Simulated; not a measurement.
# CH₆Sn: molecular dynamics (part 1 of 4)

The run: molecular dynamics of CH₆Sn. Method and program: RKS PBE0/def2-SVP.

It belongs to a series of runs on one base structure; here: dynamics from the highest image of the converged band. Figures and captions count atoms from 1; the log counts them from 0 in places.

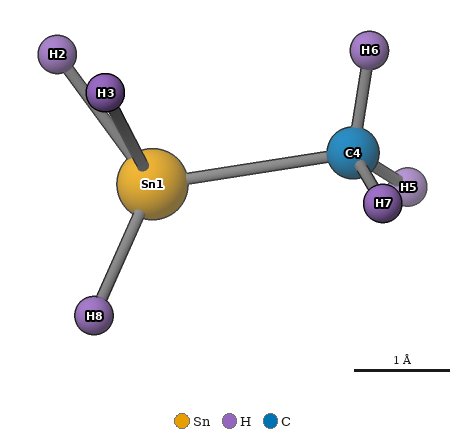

*The structure as given in the input (ball-and-stick view, seen at a tilt; atoms are numbered from 1 in the order of the input). Sticks mark near contacts.*

Input file:
```yaml
crystal:
  periodic: [false, false, false]
  atoms:
    - { symbol: Sn, position_ang: [-0.43888, -0.148094, 0.351689] }
    - { symbol: H, position_ang: [0.857036, 0.016335, 1.49845] }
    - { symbol: H, position_ang: [1.425089, 0.279109, 0.30005] }
    - { symbol: C, position_ang: [-0.96571, 1.706314, -0.644537] }
    - { symbol: H, position_ang: [-2.058524, 1.809863, -0.648157] }
    - { symbol: H, position_ang: [-0.526066, 2.543571, -0.086131] }
    - { symbol: H, position_ang: [-0.585858, 1.706385, -1.6736] }
    - { symbol: H, position_ang: [-0.042587, -1.407983, -0.748064] }
basis:
  gaussian: { orbitals: def2-SVP }
hamiltonian:
  xc: pbe0
md:
  timestep: 0.5
  n_steps: 200
  ensemble: nve
  temperature: 100.0
  initial_velocities: maxwell_boltzmann
  seed: 3919
```

Hardware: 1 thread of Arm Neoverse V1, 24 GiB of memory available, shared host.

Launched with:
```bash
dft run input.yaml --threads 1 --pin off --max-ram 2048MiB --backend cpu --events-out ev --progress --plain --runs-dir out
```

The program's output:
```
Engine: dft, aarch64-unknown-linux-gnu
Functional definition: PBE0
  parameter a = 0.25
  parameter kappa = 0.804
  parameter beta = 0.06672455060314922
  exchange = (1 - a)*pbe_x(kappa = kappa, mu = beta*pi^2/3) + a*exact_x
  correlation = pbe_c(beta = beta)
863 factors; integrals over basis functions are off by at most 4.2e-4 eV
mean field evaluation 1: about -6956.8512 eV, gradient 4.1e1 eV
mean field evaluation 2: about -6953.1635 eV, gradient 5.1e1 eV
mean field evaluation 4: about -6961.0825 eV, gradient 2.4e0 eV
mean field evaluation 8: about -6961.1225 eV, gradient 2.2e-2 eV
mean field -6961.12251939 eV, -255.8165341693 hartree, gradient 4.4e-5 eV, S^2 0.000000; 0 other end points of the search recorded, 0 dependent functions left out
the calculation of the forces begins
reference -6961.12254707 eV, -255.8165351864 hartree; 17, 17 occupied and 53, 53 virtual orbitals, 863 factors
md step     0: t =     0.00 fs  T =   100.0 K  F+E_penalty+E_count = -6961.12251939 eV  E_kin = 0.077556 eV  conserved = -6961.04496339 eV  (24 SCF iters)
these checks for a lower state are left out or cut short: starts, cluster_reference, orbital_swaps, neighbouring_geometries, increment
863 factors; integrals over basis functions are off by at most 4.3e-4 eV
mean field evaluation 16: about -6961.1207 eV, gradient 4.0e-1 eV
mean field -6961.12115583 eV, -255.8164840595 hartree, gradient 1.5e-5 eV, S^2 0.000000; 0 other end points of the search recorded, 0 dependent functions left out
the calculation of the forces begins
reference -6961.12118350 eV, -255.8164850761 hartree; 17, 17 occupied and 53, 53 virtual orbitals, 863 factors
md step     1: t =     0.50 fs  T =    98.3 K  F+E_penalty+E_count = -6961.12115583 eV  E_kin = 0.076211 eV  conserved = -6961.04494446 eV  (23 SCF iters)
[... from here on the SCF iterations and repeated set-up lines of each step are left out, up to the last step ...]
md step     2: t =     1.00 fs  T =    93.4 K  F+E_penalty+E_count = -6961.11736148 eV  E_kin = 0.072466 eV  conserved = -6961.04489525 eV  (23 SCF iters)
md step     3: t =     1.50 fs  T =    86.5 K  F+E_penalty+E_count = -6961.11190769 eV  E_kin = 0.067077 eV  conserved = -6961.04483068 eV  (23 SCF iters)
md step     4: t =     2.00 fs  T =    78.7 K  F+E_penalty+E_count = -6961.10581119 eV  E_kin = 0.061043 eV  conserved = -6961.04476801 eV  (23 SCF iters)
md step     5: t =     2.50 fs  T =    71.4 K  F+E_penalty+E_count = -6961.10006233 eV  E_kin = 0.055340 eV  conserved = -6961.04472188 eV  (23 SCF iters)
md step     6: t =     3.00 fs  T =    65.4 K  F+E_penalty+E_count = -6961.09539325 eV  E_kin = 0.050693 eV  conserved = -6961.04470066 eV  (23 SCF iters)
md step     7: t =     3.50 fs  T =    61.2 K  F+E_penalty+E_count = -6961.09214317 eV  E_kin = 0.047438 eV  conserved = -6961.04470506 eV  (23 SCF iters)
md step     8: t =     4.00 fs  T =    58.7 K  F+E_penalty+E_count = -6961.09024752 eV  E_kin = 0.045519 eV  conserved = -6961.04472817 eV  (23 SCF iters)
md step     9: t =     4.50 fs  T =    57.5 K  F+E_penalty+E_count = -6961.08934920 eV  E_kin = 0.044592 eV  conserved = -6961.04475708 eV  (23 SCF iters)
md step    10: t =     5.00 fs  T =    57.0 K  F+E_penalty+E_count = -6961.08900374 eV  E_kin = 0.044227 eV  conserved = -6961.04477630 eV  (23 SCF iters)
md step    11: t =     5.50 fs  T =    56.9 K  F+E_penalty+E_count = -6961.08892430 eV  E_kin = 0.044152 eV  conserved = -6961.04477213 eV  (23 SCF iters)
md step    12: t =     6.00 fs  T =    57.3 K  F+E_penalty+E_count = -6961.08919499 eV  E_kin = 0.044457 eV  conserved = -6961.04473754 eV  (23 SCF iters)
md step    13: t =     6.50 fs  T =    58.9 K  F+E_penalty+E_count = -6961.09037583 eV  E_kin = 0.045700 eV  conserved = -6961.04467592 eV  (24 SCF iters)
md step    14: t =     7.00 fs  T =    63.0 K  F+E_penalty+E_count = -6961.09344542 eV  E_kin = 0.048844 eV  conserved = -6961.04460105 eV  (24 SCF iters)
md step    15: t =     7.50 fs  T =    71.0 K  F+E_penalty+E_count = -6961.09958325 eV  E_kin = 0.055051 eV  conserved = -6961.04453236 eV  (24 SCF iters)
md step    16: t =     8.00 fs  T =    84.3 K  F+E_penalty+E_count = -6961.10986860 eV  E_kin = 0.065382 eV  conserved = -6961.04448630 eV  (23 SCF iters)
md step    17: t =     8.50 fs  T =   103.9 K  F+E_penalty+E_count = -6961.12503004 eV  E_kin = 0.080563 eV  conserved = -6961.04446752 eV  (23 SCF iters)
md step    18: t =     9.00 fs  T =   130.1 K  F+E_penalty+E_count = -6961.14537761 eV  E_kin = 0.100912 eV  conserved = -6961.04446533 eV  (24 SCF iters)
md step    19: t =     9.50 fs  T =   163.1 K  F+E_penalty+E_count = -6961.17097262 eV  E_kin = 0.126515 eV  conserved = -6961.04445767 eV  (29 SCF iters)
md step    20: t =    10.00 fs  T =   203.1 K  F+E_penalty+E_count = -6961.20197411 eV  E_kin = 0.157552 eV  conserved = -6961.04442165 eV  (26 SCF iters)
md step    21: t =    10.50 fs  T =   251.0 K  F+E_penalty+E_count = -6961.23900461 eV  E_kin = 0.194658 eV  conserved = -6961.04434671 eV  (29 SCF iters)
md step    22: t =    11.00 fs  T =   308.3 K  F+E_penalty+E_count = -6961.28333700 eV  E_kin = 0.239089 eV  conserved = -6961.04424773 eV  (28 SCF iters)
md step    23: t =    11.50 fs  T =   377.2 K  F+E_penalty+E_count = -6961.33670634 eV  E_kin = 0.292527 eV  conserved = -6961.04417952 eV  (27 SCF iters)
md step    24: t =    12.00 fs  T =   459.4 K  F+E_penalty+E_count = -6961.40054221 eV  E_kin = 0.356287 eV  conserved = -6961.04425525 eV  (27 SCF iters)
md step    25: t =    12.50 fs  T =   554.1 K  F+E_penalty+E_count = -6961.47437775 eV  E_kin = 0.429712 eV  conserved = -6961.04466547 eV  (27 SCF iters)
md step    26: t =    13.00 fs  T =   654.5 K  F+E_penalty+E_count = -6961.55325274 eV  E_kin = 0.507596 eV  conserved = -6961.04565711 eV  (27 SCF iters)
md step    27: t =    13.50 fs  T =   744.3 K  F+E_penalty+E_count = -6961.62461744 eV  E_kin = 0.577256 eV  conserved = -6961.04736183 eV  (27 SCF iters)
md step    28: t =    14.00 fs  T =   797.2 K  F+E_penalty+E_count = -6961.66759235 eV  E_kin = 0.618302 eV  conserved = -6961.04928990 eV  (27 SCF iters)
md step    29: t =    14.50 fs  T =   789.4 K  F+E_penalty+E_count = -6961.66190217 eV  E_kin = 0.612217 eV  conserved = -6961.04968470 eV  (26 SCF iters)
md step    30: t =    15.00 fs  T =   731.4 K  F+E_penalty+E_count = -6961.61364776 eV  E_kin = 0.567231 eV  conserved = -6961.04641628 eV  (25 SCF iters)
md step    31: t =    15.50 fs  T =   694.7 K  F+E_penalty+E_count = -6961.58014331 eV  E_kin = 0.538765 eV  conserved = -6961.04137803 eV  (27 SCF iters)
md step    32: t =    16.00 fs  T =   766.1 K  F+E_penalty+E_count = -6961.63543269 eV  E_kin = 0.594173 eV  conserved = -6961.04125968 eV  (27 SCF iters)
md step    33: t =    16.50 fs  T =   945.8 K  F+E_penalty+E_count = -6961.78024226 eV  E_kin = 0.733502 eV  conserved = -6961.04674040 eV  (26 SCF iters)
md step    34: t =    17.00 fs  T =  1138.5 K  F+E_penalty+E_count = -6961.93401526 eV  E_kin = 0.882958 eV  conserved = -6961.05105743 eV  (27 SCF iters)
md step    35: t =    17.50 fs  T =  1256.5 K  F+E_penalty+E_count = -6962.02577156 eV  E_kin = 0.974499 eV  conserved = -6961.05127258 eV  (27 SCF iters)
md step    36: t =    18.00 fs  T =  1280.7 K  F+E_penalty+E_count = -6962.04250053 eV  E_kin = 0.993279 eV  conserved = -6961.04922146 eV  (28 SCF iters)
md step    37: t =    18.50 fs  T =  1240.3 K  F+E_penalty+E_count = -6962.00887525 eV  E_kin = 0.961954 eV  conserved = -6961.04692078 eV  (27 SCF iters)
md step    38: t =    19.00 fs  T =  1176.3 K  F+E_penalty+E_count = -6961.95747896 eV  E_kin = 0.912313 eV  conserved = -6961.04516574 eV  (27 SCF iters)
md step    39: t =    19.50 fs  T =  1122.8 K  F+E_penalty+E_count = -6961.91484070 eV  E_kin = 0.870813 eV  conserved = -6961.04402804 eV  (27 SCF iters)
md step    40: t =    20.00 fs  T =  1102.9 K  F+E_penalty+E_count = -6961.89877274 eV  E_kin = 0.855376 eV  conserved = -6961.04339718 eV  (25 SCF iters)
md step    41: t =    20.50 fs  T =  1129.5 K  F+E_penalty+E_count = -6961.91924555 eV  E_kin = 0.876013 eV  conserved = -6961.04323302 eV  (27 SCF iters)
md step    42: t =    21.00 fs  T =  1205.6 K  F+E_penalty+E_count = -6961.97867918 eV  E_kin = 0.935014 eV  conserved = -6961.04366522 eV  (27 SCF iters)
md step    43: t =    21.50 fs  T =  1321.6 K  F+E_penalty+E_count = -6962.06999590 eV  E_kin = 1.024982 eV  conserved = -6961.04501440 eV  (26 SCF iters)
md step    44: t =    22.00 fs  T =  1450.1 K  F+E_penalty+E_count = -6962.17227503 eV  E_kin = 1.124618 eV  conserved = -6961.04765716 eV  (27 SCF iters)
md step    45: t =    22.50 fs  T =  1541.1 K  F+E_penalty+E_count = -6962.24667605 eV  E_kin = 1.195252 eV  conserved = -6961.05142427 eV  (27 SCF iters)
md step    46: t =    23.00 fs  T =  1532.3 K  F+E_penalty+E_count = -6962.24255877 eV  E_kin = 1.188371 eV  conserved = -6961.05418826 eV  (27 SCF iters)
md step    47: t =    23.50 fs  T =  1395.5 K  F+E_penalty+E_count = -6962.13345286 eV  E_kin = 1.082305 eV  conserved = -6961.05114818 eV  (26 SCF iters)
md step    48: t =    24.00 fs  T =  1213.5 K  F+E_penalty+E_count = -6961.98255964 eV  E_kin = 0.941123 eV  conserved = -6961.04143655 eV  (26 SCF iters)
md step    49: t =    24.50 fs  T =  1157.2 K  F+E_penalty+E_count = -6961.93522229 eV  E_kin = 0.897510 eV  conserved = -6961.03771215 eV  (27 SCF iters)
md step    50: t =    25.00 fs  T =  1284.5 K  F+E_penalty+E_count = -6962.04259818 eV  E_kin = 0.996195 eV  conserved = -6961.04640304 eV  (27 SCF iters)
md step    51: t =    25.50 fs  T =  1454.3 K  F+E_penalty+E_count = -6962.18176123 eV  E_kin = 1.127897 eV  conserved = -6961.05386411 eV  (27 SCF iters)
md step    52: t =    26.00 fs  T =  1518.6 K  F+E_penalty+E_count = -6962.23133327 eV  E_kin = 1.177735 eV  conserved = -6961.05359831 eV  (28 SCF iters)
md step    53: t =    26.50 fs  T =  1454.2 K  F+E_penalty+E_count = -6962.17761254 eV  E_kin = 1.127810 eV  conserved = -6961.04980253 eV  (27 SCF iters)
md step    54: t =    27.00 fs  T =  1317.8 K  F+E_penalty+E_count = -6962.06825648 eV  E_kin = 1.022047 eV  conserved = -6961.04620952 eV  (27 SCF iters)
md step    55: t =    27.50 fs  T =  1175.5 K  F+E_penalty+E_count = -6961.95552933 eV  E_kin = 0.911662 eV  conserved = -6961.04386750 eV  (28 SCF iters)
md step    56: t =    28.00 fs  T =  1074.2 K  F+E_penalty+E_count = -6961.87580150 eV  E_kin = 0.833137 eV  conserved = -6961.04266477 eV  (27 SCF iters)
md step    57: t =    28.50 fs  T =  1039.3 K  F+E_penalty+E_count = -6961.84842438 eV  E_kin = 0.806059 eV  conserved = -6961.04236499 eV  (28 SCF iters)
md step    58: t =    29.00 fs  T =  1077.0 K  F+E_penalty+E_count = -6961.87820808 eV  E_kin = 0.835258 eV  conserved = -6961.04295037 eV  (27 SCF iters)
md step    59: t =    29.50 fs  T =  1174.4 K  F+E_penalty+E_count = -6961.95551671 eV  E_kin = 0.910853 eV  conserved = -6961.04466378 eV  (25 SCF iters)
md step    60: t =    30.00 fs  T =  1296.3 K  F+E_penalty+E_count = -6962.05320496 eV  E_kin = 1.005377 eV  conserved = -6961.04782825 eV  (27 SCF iters)
md step    61: t =    30.50 fs  T =  1381.8 K  F+E_penalty+E_count = -6962.12378683 eV  E_kin = 1.071676 eV  conserved = -6961.05211072 eV  (28 SCF iters)
md step    62: t =    31.00 fs  T =  1359.0 K  F+E_penalty+E_count = -6962.10883759 eV  E_kin = 1.053963 eV  conserved = -6961.05487440 eV  (27 SCF iters)
md step    63: t =    31.50 fs  T =  1202.4 K  F+E_penalty+E_count = -6961.98321122 eV  E_kin = 0.932553 eV  conserved = -6961.05065786 eV  (27 SCF iters)
md step    64: t =    32.00 fs  T =  1016.0 K  F+E_penalty+E_count = -6961.82777904 eV  E_kin = 0.787935 eV  conserved = -6961.03984417 eV  (27 SCF iters)
md step    65: t =    32.50 fs  T =   984.3 K  F+E_penalty+E_count = -6961.80113278 eV  E_kin = 0.763381 eV  conserved = -6961.03775205 eV  (23 SCF iters)
md step    66: t =    33.00 fs  T =  1139.5 K  F+E_penalty+E_count = -6961.93182854 eV  E_kin = 0.883746 eV  conserved = -6961.04808256 eV  (26 SCF iters)
md step    67: t =    33.50 fs  T =  1312.6 K  F+E_penalty+E_count = -6962.07272884 eV  E_kin = 1.017972 eV  conserved = -6961.05475715 eV  (27 SCF iters)
md step    68: t =    34.00 fs  T =  1362.9 K  F+E_penalty+E_count = -6962.11028290 eV  E_kin = 1.056974 eV  conserved = -6961.05330909 eV  (27 SCF iters)
md step    69: t =    34.50 fs  T =  1287.9 K  F+E_penalty+E_count = -6962.04784488 eV  E_kin = 0.998811 eV  conserved = -6961.04903403 eV  (27 SCF iters)
md step    70: t =    35.00 fs  T =  1155.3 K  F+E_penalty+E_count = -6961.94147404 eV  E_kin = 0.896018 eV  conserved = -6961.04545611 eV  (27 SCF iters)
md step    71: t =    35.50 fs  T =  1032.5 K  F+E_penalty+E_count = -6961.84412578 eV  E_kin = 0.800802 eV  conserved = -6961.04332370 eV  (27 SCF iters)
md step    72: t =    36.00 fs  T =   963.1 K  F+E_penalty+E_count = -6961.78932020 eV  E_kin = 0.746920 eV  conserved = -6961.04240004 eV  (27 SCF iters)
md step    73: t =    36.50 fs  T =   966.6 K  F+E_penalty+E_count = -6961.79208600 eV  E_kin = 0.749652 eV  conserved = -6961.04243381 eV  (23 SCF iters)
md step    74: t =    37.00 fs  T =  1042.4 K  F+E_penalty+E_count = -6961.85185754 eV  E_kin = 0.808416 eV  conserved = -6961.04344171 eV  (27 SCF iters)
md step    75: t =    37.50 fs  T =  1168.9 K  F+E_penalty+E_count = -6961.95225407 eV  E_kin = 0.906553 eV  conserved = -6961.04570119 eV  (27 SCF iters)
md step    76: t =    38.00 fs  T =  1300.3 K  F+E_penalty+E_count = -6962.05789707 eV  E_kin = 1.008468 eV  conserved = -6961.04942932 eV  (27 SCF iters)
md step    77: t =    38.50 fs  T =  1367.1 K  F+E_penalty+E_count = -6962.11400883 eV  E_kin = 1.060302 eV  conserved = -6961.05370711 eV  (27 SCF iters)
md step    78: t =    39.00 fs  T =  1303.5 K  F+E_penalty+E_count = -6962.06555905 eV  E_kin = 1.010922 eV  conserved = -6961.05463667 eV  (25 SCF iters)
md step    79: t =    39.50 fs  T =  1122.8 K  F+E_penalty+E_count = -6961.91785241 eV  E_kin = 0.870808 eV  conserved = -6961.04704408 eV  (27 SCF iters)
md step    80: t =    40.00 fs  T =   979.1 K  F+E_penalty+E_count = -6961.79644280 eV  E_kin = 0.759357 eV  conserved = -6961.03708598 eV  (27 SCF iters)
md step    81: t =    40.50 fs  T =  1032.7 K  F+E_penalty+E_count = -6961.84168573 eV  E_kin = 0.800892 eV  conserved = -6961.04079368 eV  (27 SCF iters)
md step    82: t =    41.00 fs  T =  1226.3 K  F+E_penalty+E_count = -6962.00279411 eV  E_kin = 0.951080 eV  conserved = -6961.05171453 eV  (27 SCF iters)
md step    83: t =    41.50 fs  T =  1370.1 K  F+E_penalty+E_count = -6962.11766136 eV  E_kin = 1.062559 eV  conserved = -6961.05510269 eV  (27 SCF iters)
md step    84: t =    42.00 fs  T =  1373.0 K  F+E_penalty+E_count = -6962.11674028 eV  E_kin = 1.064823 eV  conserved = -6961.05191699 eV  (27 SCF iters)
md step    85: t =    42.50 fs  T =  1270.1 K  F+E_penalty+E_count = -6962.03265320 eV  E_kin = 0.985045 eV  conserved = -6961.04760846 eV  (28 SCF iters)
md step    86: t =    43.00 fs  T =  1135.8 K  F+E_penalty+E_count = -6961.92541031 eV  E_kin = 0.880890 eV  conserved = -6961.04452005 eV  (27 SCF iters)
md step    87: t =    43.50 fs  T =  1030.4 K  F+E_penalty+E_count = -6961.84202394 eV  E_kin = 0.799165 eV  conserved = -6961.04285939 eV  (27 SCF iters)
md step    88: t =    44.00 fs  T =   988.7 K  F+E_penalty+E_count = -6961.80907645 eV  E_kin = 0.766758 eV  conserved = -6961.04231846 eV  (27 SCF iters)
md step    89: t =    44.50 fs  T =  1022.2 K  F+E_penalty+E_count = -6961.83548562 eV  E_kin = 0.792751 eV  conserved = -6961.04273454 eV  (27 SCF iters)
md step    90: t =    45.00 fs  T =  1122.1 K  F+E_penalty+E_count = -6961.91446008 eV  E_kin = 0.870224 eV  conserved = -6961.04423637 eV  (27 SCF iters)
md step    91: t =    45.50 fs  T =  1256.9 K  F+E_penalty+E_count = -6962.02191781 eV  E_kin = 0.974779 eV  conserved = -6961.04713838 eV  (27 SCF iters)
md step    92: t =    46.00 fs  T =  1369.3 K  F+E_penalty+E_count = -6962.11336897 eV  E_kin = 1.061991 eV  conserved = -6961.05137797 eV  (27 SCF iters)
md step    93: t =    46.50 fs  T =  1384.5 K  F+E_penalty+E_count = -6962.12880801 eV  E_kin = 1.073792 eV  conserved = -6961.05501565 eV  (27 SCF iters)
md step    94: t =    47.00 fs  T =  1256.5 K  F+E_penalty+E_count = -6962.02735905 eV  E_kin = 0.974509 eV  conserved = -6961.05284996 eV  (27 SCF iters)
md step    95: t =    47.50 fs  T =  1055.6 K  F+E_penalty+E_count = -6961.86110212 eV  E_kin = 0.818716 eV  conserved = -6961.04238644 eV  (27 SCF iters)
md step    96: t =    48.00 fs  T =   969.3 K  F+E_penalty+E_count = -6961.78846456 eV  E_kin = 0.751761 eV  conserved = -6961.03670372 eV  (27 SCF iters)
md step    97: t =    48.50 fs  T =  1085.5 K  F+E_penalty+E_count = -6961.88748933 eV  E_kin = 0.841871 eV  conserved = -6961.04561853 eV  (24 SCF iters)
md step    98: t =    49.00 fs  T =  1263.0 K  F+E_penalty+E_count = -6962.03387520 eV  E_kin = 0.979569 eV  conserved = -6961.05430650 eV  (28 SCF iters)
md step    99: t =    49.50 fs  T =  1333.9 K  F+E_penalty+E_count = -6962.08877553 eV  E_kin = 1.034544 eV  conserved = -6961.05423158 eV  (27 SCF iters)
md step   100: t =    50.00 fs  T =  1268.1 K  F+E_penalty+E_count = -6962.03353427 eV  E_kin = 0.983509 eV  conserved = -6961.05002533 eV  (27 SCF iters)
md step   101: t =    50.50 fs  T =  1127.8 K  F+E_penalty+E_count = -6961.92071635 eV  E_kin = 0.874649 eV  conserved = -6961.04606714 eV  (27 SCF iters)
md step   102: t =    51.00 fs  T =   985.6 K  F+E_penalty+E_count = -6961.80793202 eV  E_kin = 0.764360 eV  conserved = -6961.04357209 eV  (27 SCF iters)
md step   103: t =    51.50 fs  T =   891.8 K  F+E_penalty+E_count = -6961.73403197 eV  E_kin = 0.691640 eV  conserved = -6961.04239215 eV  (23 SCF iters)
md step   104: t =    52.00 fs  T =   871.5 K  F+E_penalty+E_count = -6961.71812094 eV  E_kin = 0.675888 eV  conserved = -6961.04223313 eV  (24 SCF iters)
md step   105: t =    52.50 fs  T =   928.0 K  F+E_penalty+E_count = -6961.76280479 eV  E_kin = 0.719756 eV  conserved = -6961.04304864 eV  (24 SCF iters)
md step   106: t =    53.00 fs  T =  1044.0 K  F+E_penalty+E_count = -6961.85476192 eV  E_kin = 0.809685 eV  conserved = -6961.04507713 eV  (27 SCF iters)
```

Timing: the PBE0/def2-SVP dynamics run behind this (8 atoms in its input) took 8.5 min (wall time) on one thread of Arm Neoverse V1. The machine was shared with other jobs. The program was a development build.
